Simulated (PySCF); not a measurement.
# LiI: NMR shieldings, spin-spin couplings, relativistic core levels

Aim: compute the NMR shieldings, spin-spin couplings, relativistic core levels of LiI (`[Li][I]`).

Programs: PySCF 2.14.0, with routines of our own; each step states its level. All values are computed. Atoms count from 0.

## (1) The starting structure

2 atoms, charge 0, multiplicity 1; geometry from: GFN2-xTB.

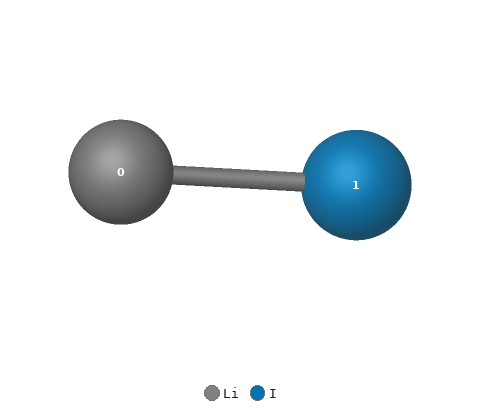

The starting geometry (lithium grey, iodine blue); sticks join atoms by distance alone.

## (2) Relaxing the molecule at PBE0-D3(BJ)/def2-SVP

What the job is given:

```
{"job": {"xc": "PBE0", "basis": "def2-SVP", "d3": "d3bj", "grid": 1, "maxiter": 30, "shake": 0.01, "kind": "geom"}, "charge": 0, "multiplicity": 1}
Li     1.274170    -0.028460     0.001350
I     -1.256680    -0.000360    -0.013480
```

Run with:

```bash
OMP_NUM_THREADS=1 python heavy_run.py task.json out
```

This one command runs all jobs of the session in turn.

Log:

```text
step   0  E = -305.27875996  max force = 0.013740
step   1  E = -305.28077480  max force = 0.000137
step   2  E = -305.28077429  max force = 0.000040
optimisation converged
```

It took 1.8 s on 1 thread of Intel Xeon Platinum 8488C, shared host; peak memory 0.25 GiB.

Step by step:

| step | energy from step 0 (eV) | largest force component (eV/Å) |
| --- | --- | --- |
| 0 | 0.0000 | 0.7065 |
| 1 | -0.0548 | 0.0070 |
| 2 | -0.0548 | 0.0021 |

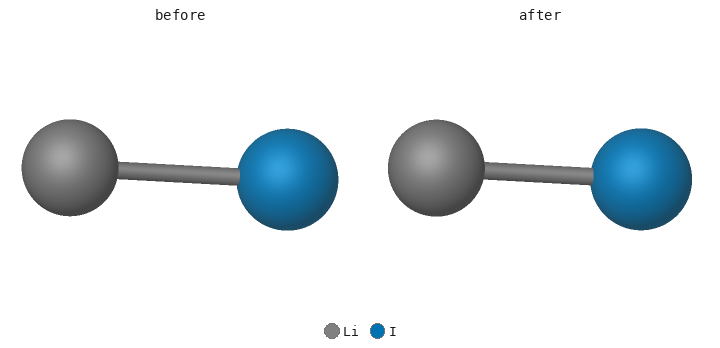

The geometry before (left) and after (right).

The bond:

| bond | before (Å) | after (Å) | change (Å) |
| --- | --- | --- | --- |
| Li0–I1 | 2.531 | 2.384 | -0.147 |

The end geometry stands in the next job.

| at the end point | value |
| --- | --- |
| point group (found at 0.08 Å tolerance) | Cinfv |
| rotational constants (GHz, main isotopes) | 13.373, 13.373 |
| dipole moment (D) | 7.31 |

## (3) NMR shieldings: PBE0/pcJ-2 I:dyall-v3z (triple-zeta basis), spin–orbit

What the job is given:

```
{"job": {"kind": "hnmr", "xc": "PBE0", "basis": {"default": "pcJ-2", "I": "dyall-v3z"}, "rel": "so"}, "charge": 0, "multiplicity": 1}
Li     1.200732    -0.027656     0.000896
I     -1.183242    -0.001164    -0.013026
```

Level: PBE0/pcJ-2 I:dyall-v3z GIAO NMR shielding, X2C with spin-orbit coupling, screened-nuclear two-electron part, Gaussian nuclei, gas phase.

Log:

```text
spin-free SCF
coarse grid: 13112 points
cycle   1  E = -7122.9087965807  dE = -3.140e-01  |g| = 3.186e-01  |ddm| = 1.678e+00
cycle   2  E = -7122.9121490564  dE = -3.352e-03  |g| = 3.366e-01  |ddm| = 7.641e-01
cycle   3  E = -7122.9319562657  dE = -1.981e-02  |g| = 5.402e-02  |ddm| = 3.359e-01
cycle   4  E = -7122.9320569824  dE = -1.007e-04  |g| = 1.488e-02  |ddm| = 3.812e-02
cycle   5  E = -7122.9321065829  dE = -4.960e-05  |g| = 2.793e-03  |ddm| = 1.807e-02
cycle   6  E = -7122.9321091286  dE = -2.546e-06  |g| = 4.447e-04  |ddm| = 3.124e-03
final grid: 24896 points
cycle   7  E = -7122.9322136872  dE = -5.884e-05  |g| = 3.377e-02  |ddm| = 2.653e-03
cycle   8  E = -7122.9322136914  dE = -4.236e-09  |g| = 3.834e-04  |ddm| = 6.254e-04
cycle   9  E = -7122.9322136925  dE = -1.070e-09  |g| = 3.278e-04  |ddm| = 6.140e-04
cycle  10  E = -7122.9322137245  dE = -3.203e-08  |g| = 2.574e-05  |ddm| = 3.146e-04
cycle  11  E = -7122.9322137246  dE = -1.073e-10  |g| = 8.388e-06  |ddm| = 2.778e-05
converged SCF energy = -7122.9322137246
two-component SCF
cycle   1  E = -7121.9991634382  dE = -7.122e+03  |FDS-SDF| = 1.250e+02
cycle   2  E = -7124.1697580090  dE = -2.171e+00  |FDS-SDF| = 3.990e-01
cycle   3  E = -7124.1704332995  dE = -6.753e-04  |FDS-SDF| = 1.410e-02
cycle   4  E = -7124.1704433135  dE = -1.001e-05  |FDS-SDF| = 7.769e-03
cycle   5  E = -7124.1704455445  dE = -2.231e-06  |FDS-SDF| = 1.419e-03
cycle   6  E = -7124.1704457820  dE = -2.375e-07  |FDS-SDF| = 3.224e-04
cycle   7  E = -7124.1704458054  dE = -2.337e-08  |FDS-SDF| = 6.103e-05
converged, E = -7124.1704458054

Field gradients (au) and densities at the nuclei (bohr^-3)
atom        Vxx        Vyy        Vzz        centre      nuclear mean
  0 Li     0.0108     0.0108    -0.0215         13.849         13.849
  1 I     -0.6672    -0.6673     1.3345     248943.175     238989.497
without picture change
  1 I                            1.4342                    540916.731

Core orbital energies (eV)
atom   shell        mean    spread
  1 I  1s       -33016.792   0.000
  1 I  2s        -5124.171   0.000
  1 I  3s        -1043.193   0.000
  1 I  4s         -185.660   0.000
  1 I  5s          -17.300   0.000
  1 I  2p1/2     -4804.052   0.000
  1 I  2p3/2     -4505.807   0.003
  1 I  3p1/2      -910.693   0.000
  1 I  3p3/2      -853.981   0.008
  1 I  4p1/2      -138.845   0.000
  1 I  4p3/2      -127.755   0.028
  1 I  3d3/2      -621.247   0.008
  1 I  3d5/2      -609.483   0.011
  1 I  4d3/2       -52.044   0.041
  1 I  4d5/2       -50.293   0.056

Shielding tensors (ppm)
atom      isotropic    diamagn.    paramagn.     s11        s22        s33       span
  0 Li       81.61       98.77      -17.16      67.63      67.63     109.57      41.93
  1 I      6478.81     5078.75     1400.06    6335.08    6335.08    6766.27     431.20
```

It took 25 s on 1 thread of Intel Xeon Platinum 8488C, shared host; peak memory 0.89 GiB.

From this job:

| quantity | value |
| --- | --- |
| energy from spin-orbit coupling | -1.2382 Eh |

## (4) Spin-spin couplings: PBE0/pcJ-2 I:dyall-v3z (triple-zeta basis), spin–orbit

What the job is given:

```
{"job": {"kind": "hj", "xc": "PBE0", "basis": {"default": "pcJ-2", "I": "dyall-v3z"}, "rel": "so", "atoms": [1]}, "charge": 0, "multiplicity": 1}
Li     1.200732    -0.027656     0.000896
I     -1.183242    -0.001164    -0.013026
```

With the program's defaults for keys left out, this is: PBE0/pcJ-2 I:dyall-v3z indirect spin-spin coupling, X2C with spin-orbit coupling, screened-nuclear two-electron part, Gaussian nuclei, gas phase.

Log:

```text
spin-free SCF
coarse grid: 13112 points
cycle   1  E = -7122.9087965807  dE = -3.140e-01  |g| = 3.186e-01  |ddm| = 1.678e+00
cycle   2  E = -7122.9121490564  dE = -3.352e-03  |g| = 3.366e-01  |ddm| = 7.641e-01
cycle   3  E = -7122.9319562657  dE = -1.981e-02  |g| = 5.402e-02  |ddm| = 3.359e-01
cycle   4  E = -7122.9320569824  dE = -1.007e-04  |g| = 1.488e-02  |ddm| = 3.812e-02
cycle   5  E = -7122.9321065829  dE = -4.960e-05  |g| = 2.793e-03  |ddm| = 1.807e-02
cycle   6  E = -7122.9321091286  dE = -2.546e-06  |g| = 4.447e-04  |ddm| = 3.124e-03
final grid: 24896 points
cycle   7  E = -7122.9322136872  dE = -5.884e-05  |g| = 3.377e-02  |ddm| = 2.653e-03
cycle   8  E = -7122.9322136914  dE = -4.236e-09  |g| = 3.834e-04  |ddm| = 6.254e-04
cycle   9  E = -7122.9322136925  dE = -1.070e-09  |g| = 3.278e-04  |ddm| = 6.140e-04
cycle  10  E = -7122.9322137245  dE = -3.203e-08  |g| = 2.574e-05  |ddm| = 3.146e-04
cycle  11  E = -7122.9322137246  dE = -1.073e-10  |g| = 8.388e-06  |ddm| = 2.778e-05
converged SCF energy = -7122.9322137246
two-component SCF
cycle   1  E = -7121.9991634382  dE = -7.122e+03  |FDS-SDF| = 1.250e+02
cycle   2  E = -7124.1697580090  dE = -2.171e+00  |FDS-SDF| = 3.990e-01
cycle   3  E = -7124.1704332995  dE = -6.753e-04  |FDS-SDF| = 1.410e-02
cycle   4  E = -7124.1704433135  dE = -1.001e-05  |FDS-SDF| = 7.769e-03
cycle   5  E = -7124.1704455445  dE = -2.231e-06  |FDS-SDF| = 1.419e-03
cycle   6  E = -7124.1704457820  dE = -2.375e-07  |FDS-SDF| = 3.224e-04
cycle   7  E = -7124.1704458054  dE = -2.337e-08  |FDS-SDF| = 6.103e-05
converged, E = -7124.1704458054

Indirect spin-spin couplings
  i        j     bonds      J/Hz   K/1e19 T2/J   anisotropy/Hz
  1 127I    0   7Li   1       36.50       38.81       184.3
```

Wall time 20 s (1 thread of Intel Xeon Platinum 8488C, shared host); peak memory 0.6 GiB.

In short:

| quantity | value |
| --- | --- |
| energy from spin-orbit coupling | -1.2382 Eh |

## (5) Relativistic core levels: PBE0/pcJ-2 I:dyall-v3z (triple-zeta basis), spin–orbit

What the job is given:

```
{"job": {"kind": "hxps", "xc": "PBE0", "basis": {"default": "pcJ-2", "I": "dyall-v3z"}, "rel": "so", "holes": [[1, "3d"], [1, "4d"]]}, "charge": 0, "multiplicity": 1}
Li     1.200732    -0.027656     0.000896
I     -1.183242    -0.001164    -0.013026
```

With the program's defaults for keys left out, this is: PBE0/pcJ-2 I:dyall-v3z core ionisation, delta-SCF with one localised hole, X2C with spin-orbit coupling, screened-nuclear two-electron part, Gaussian nuclei, gas phase.

Log:

```text
spin-free SCF
coarse grid: 13112 points
cycle   1  E = -7122.9087965807  dE = -3.140e-01  |g| = 3.186e-01  |ddm| = 1.678e+00
cycle   2  E = -7122.9121490564  dE = -3.352e-03  |g| = 3.366e-01  |ddm| = 7.641e-01
cycle   3  E = -7122.9319562657  dE = -1.981e-02  |g| = 5.402e-02  |ddm| = 3.359e-01
cycle   4  E = -7122.9320569824  dE = -1.007e-04  |g| = 1.488e-02  |ddm| = 3.812e-02
cycle   5  E = -7122.9321065829  dE = -4.960e-05  |g| = 2.793e-03  |ddm| = 1.807e-02
cycle   6  E = -7122.9321091286  dE = -2.546e-06  |g| = 4.447e-04  |ddm| = 3.124e-03
final grid: 24896 points
cycle   7  E = -7122.9322136872  dE = -5.884e-05  |g| = 3.377e-02  |ddm| = 2.653e-03
cycle   8  E = -7122.9322136914  dE = -4.236e-09  |g| = 3.834e-04  |ddm| = 6.254e-04
cycle   9  E = -7122.9322136925  dE = -1.070e-09  |g| = 3.278e-04  |ddm| = 6.140e-04
cycle  10  E = -7122.9322137245  dE = -3.203e-08  |g| = 2.574e-05  |ddm| = 3.146e-04
cycle  11  E = -7122.9322137246  dE = -1.073e-10  |g| = 8.388e-06  |ddm| = 2.778e-05
converged SCF energy = -7122.9322137246
two-component SCF
cycle   1  E = -7121.9991634382  dE = -7.122e+03  |FDS-SDF| = 1.250e+02
cycle   2  E = -7124.1697580090  dE = -2.171e+00  |FDS-SDF| = 3.990e-01
cycle   3  E = -7124.1704332995  dE = -6.753e-04  |FDS-SDF| = 1.410e-02
cycle   4  E = -7124.1704433135  dE = -1.001e-05  |FDS-SDF| = 7.769e-03
cycle   5  E = -7124.1704455445  dE = -2.231e-06  |FDS-SDF| = 1.419e-03
cycle   6  E = -7124.1704457820  dE = -2.375e-07  |FDS-SDF| = 3.224e-04
cycle   7  E = -7124.1704458054  dE = -2.337e-08  |FDS-SDF| = 6.103e-05
converged, E = -7124.1704458054

Field gradients (au) and densities at the nuclei (bohr^-3)
atom        Vxx        Vyy        Vzz        centre      nuclear mean
  0 Li     0.0108     0.0108    -0.0215         13.849         13.849
  1 I     -0.6672    -0.6673     1.3345     248943.175     238989.497
without picture change
  1 I                            1.4342                    540916.731

Core orbital energies (eV)
atom   shell        mean    spread
  1 I  1s       -33016.792   0.000
  1 I  2s        -5124.171   0.000
  1 I  3s        -1043.193   0.000
  1 I  4s         -185.660   0.000
  1 I  5s          -17.300   0.000
  1 I  2p1/2     -4804.052   0.000
  1 I  2p3/2     -4505.807   0.003
  1 I  3p1/2      -910.693   0.000
  1 I  3p3/2      -853.981   0.008
  1 I  4p1/2      -138.845   0.000
  1 I  4p3/2      -127.755   0.028
  1 I  3d3/2      -621.247   0.008
  1 I  3d5/2      -609.483   0.011
  1 I  4d3/2       -52.044   0.041
  1 I  4d5/2       -50.293   0.056

hole in 3d5/2 of atom 1
cycle   1  E = -7100.6152310148  dE = -7.101e+03  |FDS-SDF| = 4.793e+00
cycle   2  E = -7100.9019949304  dE = -2.868e-01  |FDS-SDF| = 3.481e+00
cycle   3  E = -7101.3177251082  dE = -4.157e-01  |FDS-SDF| = 9.090e-02
cycle   4  E = -7101.3182186539  dE = -4.935e-04  |FDS-SDF| = 2.574e-02
cycle   5  E = -7101.3182839248  dE = -6.527e-05  |FDS-SDF| = 4.822e-03
cycle   6  E = -7101.3182896790  dE = -5.754e-06  |FDS-SDF| = 6.086e-04
cycle   7  E = -7101.3182897609  dE = -8.190e-08  |FDS-SDF| = 3.059e-05
converged, E = -7101.3182897609
hole in 4d5/2 of atom 1
cycle   1  E = -7121.9613933566  dE = -7.122e+03  |FDS-SDF| = 1.263e+00
cycle   2  E = -7122.0701372300  dE = -1.087e-01  |FDS-SDF| = 1.246e+00
cycle   3  E = -7122.1707869520  dE = -1.006e-01  |FDS-SDF| = 1.077e-01
cycle   4  E = -7122.1728519303  dE = -2.065e-03  |FDS-SDF| = 6.524e-03
cycle   5  E = -7122.1728625588  dE = -1.063e-05  |FDS-SDF| = 1.882e-03
cycle   6  E = -7122.1728661636  dE = -3.605e-06  |FDS-SDF| = 1.185e-03
cycle   7  E = -7122.1728683763  dE = -2.213e-06  |FDS-SDF| = 8.221e-04
cycle   8  E = -7122.1728705822  dE = -2.206e-06  |FDS-SDF| = 3.163e-04
cycle   9  E = -7122.1728709686  dE = -3.863e-07  |FDS-SDF| = 3.492e-05
cycle  10  E = -7122.1728709697  dE = -1.122e-09  |FDS-SDF| = 6.104e-06
converged, E = -7122.1728709697

Core binding energies (eV)
atom   line    delta-SCF   -orbital   splitting
  1 I  3d5/2     621.836     609.48    11.764
  1 I  4d5/2      54.342      50.29      1.75
```

It took 21 s on 1 thread of Intel Xeon Platinum 8488C, shared host; peak memory 0.76 GiB.

In short:

| quantity | value |
| --- | --- |
| energy from spin-orbit coupling | -1.2382 Eh |

## (6) Outcome

| quantity | value |
| --- | --- |
| point group | Cinfv |
| rotational constants (main isotopes) | 13.37, 13.37 GHz |
| energy from spin-orbit coupling (step 3, PBE0/pcJ-2 I:dyall-v3z (triple-zeta basis), spin–orbit) | -1.2382 Eh |
| shieldings (step 3, PBE0/pcJ-2 I:dyall-v3z (triple-zeta basis), spin–orbit) | Li0 81.6, I1 6478.8 ppm |
| energy from spin-orbit coupling (step 4, PBE0/pcJ-2 I:dyall-v3z (triple-zeta basis), spin–orbit) | -1.2382 Eh |
| largest reduced coupling (step 4, PBE0/pcJ-2 I:dyall-v3z (triple-zeta basis), spin–orbit) | I1–Li0: J = 36.5 Hz, K = 39·10¹⁹ T²/J |
| I1 3d5/2 binding energy (step 5, PBE0/pcJ-2 I:dyall-v3z (triple-zeta basis), spin–orbit) | 621.8 eV, 3d3/2 633.6 eV |
| I1 4d5/2 binding energy (step 5, PBE0/pcJ-2 I:dyall-v3z (triple-zeta basis), spin–orbit) | 54.3 eV, 4d3/2 56.1 eV |
| energy from spin-orbit coupling (step 5, PBE0/pcJ-2 I:dyall-v3z (triple-zeta basis), spin–orbit) | -1.2382 Eh |

In words: Over 2 steps the energy fell by 0.055 eV; of the close pairs, Li0–I1 changed most, 2.531 to 2.384 Å. In step 3, I1 has the widest tensor, 431 ppm.
